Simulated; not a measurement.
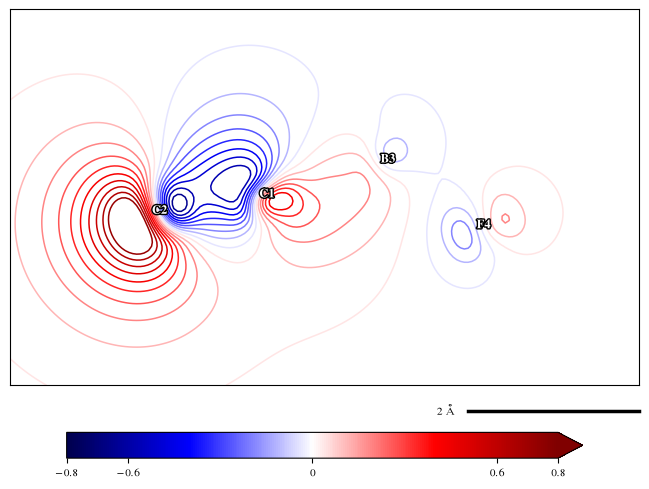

Figure 1: C2BF (charge −1, doublet). The HOMO−1 (α) on the molecular plane (values in Å⁻³ᐟ²; the overall sign is arbitrary).

Geometry: PBE0-D3(BJ)/def2-SVPD.

The calculation used isolated molecule in a Gaussian basis; Kohn-Sham density functional theory, functional PBE0.

### What is the character of this orbital?

It lies mainly on C2 (about 75 %) and C1 (about 20 %); it is symmetric in the molecular plane (an in-plane orbital: σ, lone-pair or in-plane π type). Its energy is −2.14 eV.

The run behind this (4 atoms in its input) needed 12 s on one thread of AMD EPYC (Zen 3). The host was shared, and the program was a development build.
